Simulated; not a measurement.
The Np¹⁰⁺ ion in the configuration [Xe] 4f14 5d9 5f1 6s2 6p3 (high spin). Level of theory: non-relativistic Kohn-Sham, PBE, spin-polarised, spherical densities, point nucleus. Computed with the in-house radial solver.

```
Z 93
configuration [Xe] 4f14 5d9 5f1 6s2 6p3
relativity non-relativistic
functional pbe,pbe
spin polarised
nucleus point
```

Wanted: the radial spin density.

The curve integrates to 5 unpaired electrons, held by 5d (+1), 5f (+1) and 6p (+3). Its largest value, 3.75 electrons/bohr, lies near r = 1.4 bohr. Regions of the opposite sign are negligible. At the nucleus the spin density is −2.67 bohr⁻³.

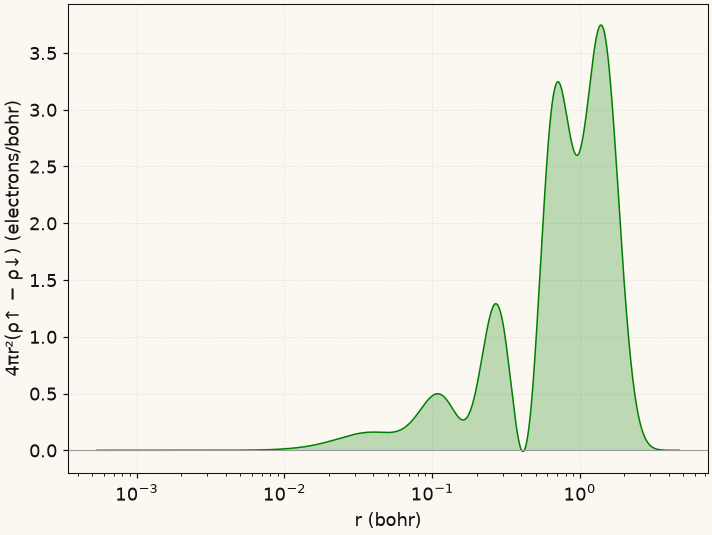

Time and hardware: the run behind this took 0.26 s (wall time) on one thread (processor not recorded).
